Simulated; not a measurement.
**Phonon calculation, with input and output: YSb**

YSb (2 atoms in the cell), computed with DFT PBE, scalar-relativistic, plane waves, PAW.

The run did not end well. It belongs to a series of runs on one base structure; here: zone-centre phonons and field response at this volume. Figures and captions count atoms from 1; the log counts them from 0 in places.

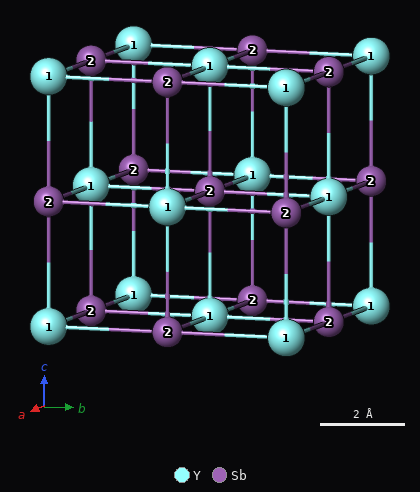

**Figure 1.** The structure (ball-and-stick view of the cell 4 times as large as that of the calculation, set on its symmetry axes, seen slightly off an axis; atoms are numbered from 1 in the order of the input). Near neighbours in the crystal (not all of them lie inside the picture): Y has 6 Sb at 3.04 Å; Sb has 6 Y at 3.04 Å.

**Input**
```yaml
crystal:
  lattice:
    - [0.0, 3.041, 3.041]
    - [3.041, 0.0, 3.041]
    - [3.041, 3.041, 0.0]
  atoms:
    - { symbol: "Y", position: [0.0, 0.0, 0.0] }
    - { symbol: Sb, position: [0.5, 0.5, 0.5] }
basis:
  ecutwfc: 420
kpoints:
  mp_grid: { grid: [12, 12, 12] }
hamiltonian:
  xc: pbe
scf:
  occupations: { method: fermi_dirac, width: 0.15 }
output:
  eigenvalues: true
phonons:
  method: dfpt
  eigenvectors: true
```

Hardware: 1 thread of an x86-64 CPU, shared host.

Launch command:
```bash
dft run input.yaml --threads 1 --pin off --max-ram 1228MiB --backend cpu --events-out ev --progress --plain --runs-dir out
```

**What the program printed**
```
band count auto-derived: 18 (N_el = 26.0; filled up to band 13; 17 by the electrons, moments and atoms)
Engine: dft, x86_64-unknown-linux-gnu
Pseudopotentials: kind: paw
Pseudopotential: Y, paw, valence charge 11, recommended cutoff 420 eV (normal), Y.paw
Pseudopotential: Sb, paw, valence charge 15, recommended cutoff 420 eV (normal), Sb.paw
Functional definition: PBE
  parameter kappa = 0.804
  parameter beta = 0.06672455060314922
  exchange = pbe_x(kappa = kappa, mu = beta*pi^2/3)
  correlation = pbe_c(beta = beta)
Crystal: 2 atoms, lattice volume = 56.244 Å³
Basis set: ecut = 420 eV, 1067 PW (Γ), exchange–correlation on 60×60×60 points (8 copies of the dense FFT grid, shifted against one another)
Bands: 18, of which v1, the nominal top of the filled ones, is band 13 counted from 1 (12 counted from 0)
Symmetry: 48 space group operations
k-points: 163 of 1728 (irreducible under 8 space group operations, time reversal used)
Non-local potential: Y, projectors of the file, l = 0: 3, l = 1: 2, l = 2: 2, l = 3: 1
Non-local potential: Sb, projectors of the file, l = 0: 2, l = 1: 2, l = 2: 2, l = 3: 2
PAW form: soft (Blöchl's): semilocal exchange-correlation on the pseudo side does not see the compensation charge
PAW one-centre angular grid: Y, 590 points (default); XC on 64 Gauss nodes
PAW one-centre angular grid: Sb, 590 points (default); XC on 64 Gauss nodes
Initial density: superposition of atomic densities (neutral atoms: chi_scale 0, normalization atom), corrected by the library's trained network
Initial wavefunctions: pseudopotential atomic-orbital guess
Functional: x = pbe(κ = 0.804, μ = 0.2195149727645171), c = pbe(β = 0.06672455060314922)
SCF iter   1: F=—  HF=-10335.491103 eV  |F-HF|=—  |Δ(HF+E_count)|=         —  Δρ=9.96e-4  dr2=6.26e-4  ethr=1.77e-3  ⟨swp⟩=5.8  Hψ=14510  notcnv=0
preconditioner: auto → Kerker (q_TF=auto, 2.399 Å⁻¹)  [metal: Δε(μ)=0.116 eV  Ē_g=7.015 eV  σ=0.150 eV  W_gap=0.19  n_scr=14 (ndim 8)  ℏωp=14.0 eV  f_vac=0.000  D(μ)=0.32/eV (n_scr^D=0)]
SCF iter   2: F=—  HF=-10335.490015 eV  |F-HF|=—  |Δ(HF+E_count)|=   1.09e-3  Δρ=5.27e-4  dr2=1.69e-4  ethr=2.41e-6  ⟨swp⟩=2.1  Hψ=6384  notcnv=0
SCF iter   3: F=—  HF=-10335.490040 eV  |F-HF|=—  |Δ(HF+E_count)|=   2.53e-5  Δρ=2.85e-4  dr2=5.73e-5  ethr=6.49e-7  ⟨swp⟩=2.2  Hψ=4903  notcnv=0
SCF iter   4: F=—  HF=-10335.490052 eV  |F-HF|=—  |Δ(HF+E_count)|=   1.13e-5  Δρ=7.62e-5  dr2=3.40e-6  ethr=2.20e-7  ⟨swp⟩=2.2  Hψ=4214  notcnv=0
SCF iter   5: F=—  HF=-10335.490051 eV  |F-HF|=—  |Δ(HF+E_count)|=   4.89e-7  Δρ=1.47e-5  dr2=1.44e-7  ethr=1.31e-8  ⟨swp⟩=2.1  Hψ=4477  notcnv=0
SCF iter   6: F=—  HF=-10335.490051 eV  |F-HF|=—  |Δ(HF+E_count)|=   1.73e-7  Δρ=4.46e-6  dr2=8.41e-9  ethr=5.53e-10  ⟨swp⟩=2.0  Hψ=3589  notcnv=0
SCF iter   7: F=—  HF=-10335.490051 eV  |F-HF|=—  |Δ(HF+E_count)|=   7.33e-9  Δρ=8.80e-7  dr2=3.68e-10  ethr=3.23e-11  ⟨swp⟩=2.7  Hψ=4839  notcnv=0
SCF iter   8: F=-10335.490051 eV  HF=-10335.490051 eV  |F-HF|=1.82e-12  |Δ(HF+E_count)|=  3.51e-10  Δρ=1.09e-7  dr2=3.29e-12  ethr=1.00e-12  ⟨swp⟩=4.5  Hψ=13296  notcnv=0
SCF 1 converged in 8 iterations: F = -10335.490051 eV  dr2 = 3.29e-12
  greatest PAW one-centre occupation: 0.995 electrons in one spin orbital (limit 2), on the Sb atom at site 1 (counted from 0), in its partial waves of l = 2
```

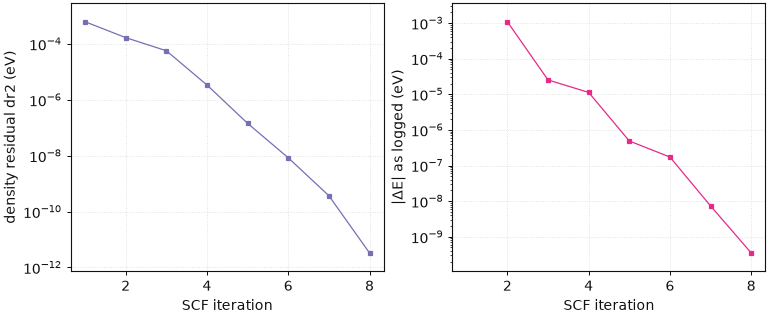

**Figure 2.** Convergence of the self-consistent field: density residual dr2 and size of the energy change against the SCF iteration. The run ended after 8 iterations.

```
DFPT response loops at Γ: preconditioner auto → Kerker (q_TF=auto, 2.399 Å⁻¹) (partly filled bands, converged f_vac=0.000); β = 1.00, the filter's whole step (`scf.mixing.beta` (0.50) is not read by the response loops under this deck's `scf.mixing.preconditioner`; to damp them name `kerker` or `kerker_dos`, under which they read `scf.mixing.beta`, and type it under 1.00, their step now; both keys bind the ground state too); Broyden in place of MSR1
```

**Outcome**

```csv
quantity,value
outcome,stopped at the time limit
space group (tolerance 0.01 Å),Fm-3m (225)
wall time,50 s
peak memory,0.76 GiB
```

**Diagnosis**

The run was cut off by its time limit, so the output is incomplete. Results for this metal are sensitive to the k-point mesh.
